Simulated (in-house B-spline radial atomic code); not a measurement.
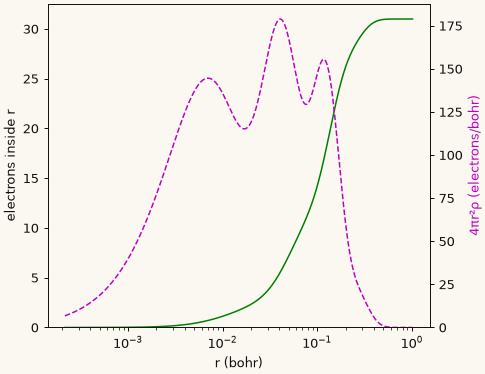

System: the neptunium ion Np⁶²⁺, configuration [Ar] 3d10 4s2 4p1 (high spin). Theory: scalar-relativistic (spin-free one-electron X2C) r2SCAN, spin-polarised, spherical fractional occupations, Fermi nucleus, basis-set limit (computed with an in-house B-spline radial code). Radial functions and radii carry no picture-change correction.

```
Z = 93
electrons = 31.0
configuration = [Ar] 3d10 4s2 4p1
hamiltonian = x2c
method = r2scan
spin_polarised = True
nucleus = fermi
rms_radius = 5.743554869145866
mass_number = 237
atomic_mass = 237.04817164
speed_of_light = 137.035999084
```

The plot shows the number of electrons inside radius r (solid) and the radial density 4πr²ρ (dashed).

> Read the plot.

The count levels off at 31 electrons. Half of them lie within 0.109 bohr, 90 % within 0.238 bohr and 99 % within 0.404 bohr. The radial density has minima at 0.017 and 0.076 bohr, where the count stands at 2.0 and 11.0; these part the shells that the density resolves.

Timing: the run behind this needed 0.35 s (wall time) on one thread (processor not recorded).
